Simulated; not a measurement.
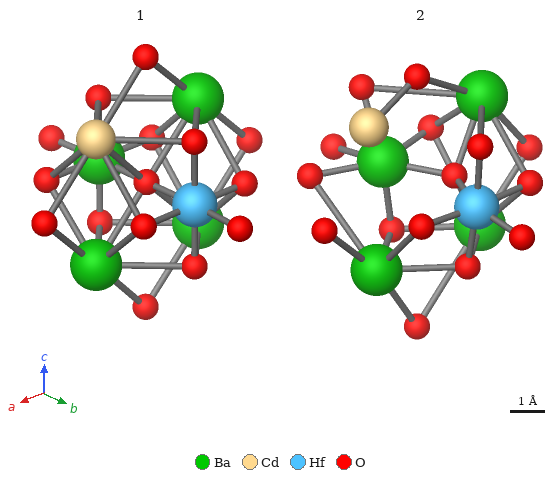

Two geometries of a defect cell of composition Ba$_{8}$CdHf$_{7}$O$_{24}$, drawn at one scale. One is the start of a relaxation, the other its converged end. A ball-and-stick model of the atoms within 4.2 Å of the atom that moves most (axes of the cell of the calculation (origin shifted)), seen from a free direction.

The calculation used DFT, PBEsol, PAW, plane waves. Settings: plane-wave cutoff 420 eV; k-point mesh 1 × 1 × 1; mesh shifted by (0.25, 0.25, 0.25); no spin polarisation; atoms relaxed in a fixed cell; force threshold 0.03 eV/Å; at most 80 steps.

Which of the two is the end point?

Structure 2 is the relaxed one. The atom that moves furthest is an O atom (0.90 Å along [−3 1 0]). Largest moves by element: O 0.90 Å, Cd 0.66 Å, Ba 0.58 Å, Hf 0.12 Å. The cell stays as it was. Some distances before and after: Cd–O 2.957 → 4.180 Å, Cd–O 2.967 → 3.850 Å, Ba–O 2.918 → 3.703 Å, Cd–O 2.920 → 3.617 Å. Among the angles between lasting bonds that change: O–Ba–O 89.7° → 146.7°, Ba–O–Hf 179.0° → 126.3°, O–Ba–O 178.6° → 139.5°. After 16 geometry steps the energy has fallen by 4.930 eV per cell of the calculation. Largest force component: 5 eV/Å at the start, 0.026 eV/Å at the end.

Limits of the set-up: the periodic images lie only 8.3 Å apart, so the values are limited by the cell's size.

Time and hardware: the PBEsol relaxation behind this (40 atoms in its input) took 1.8 min (wall time) on 7 threads of Arm Neoverse V2. Command: `dft run in.yaml --threads 7 --pin off --max-ram 13300MiB --runs-dir r --events-out ev --progress --plain`. The host was shared, so the time is rough. The program was a development build.
